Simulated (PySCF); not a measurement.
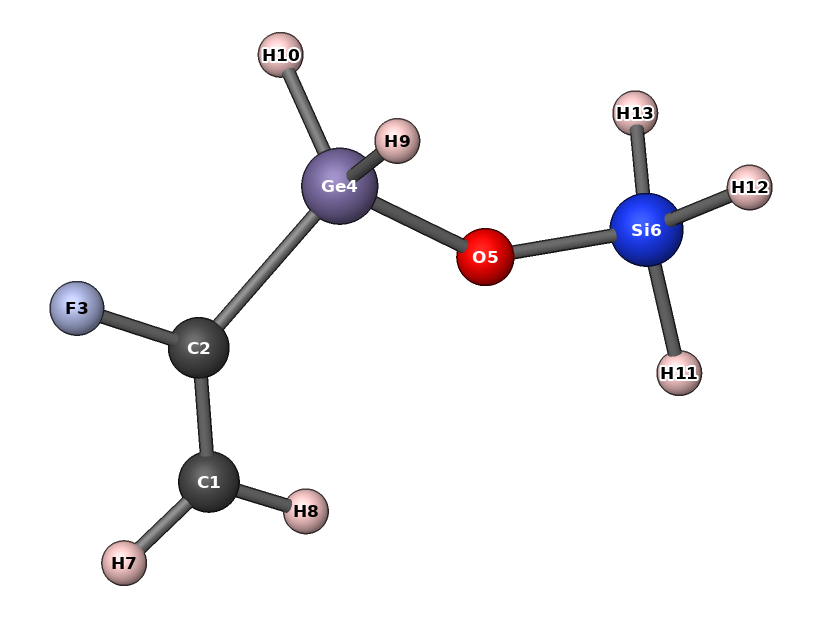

The questions are on isotropic NMR shieldings of the C atoms. Geometry: an end point of a reaction path computed with GFN2-xTB. Level of theory: GIAO PBE0/pcSseg-1 NMR shielding, non-relativistic, gas phase (PySCF 2.14.0).

Give the isotropic NMR shieldings of the C atoms atom by atom.

| atom | σ (ppm) |
| --- | --- |
| C1 | 73.6 |
| C2 | 8.8 |

Cost: the PBE0/pcSseg-1 NMR shielding run behind this (13 atoms in its input) needed 28 s of wall time on one thread (processor not recorded).
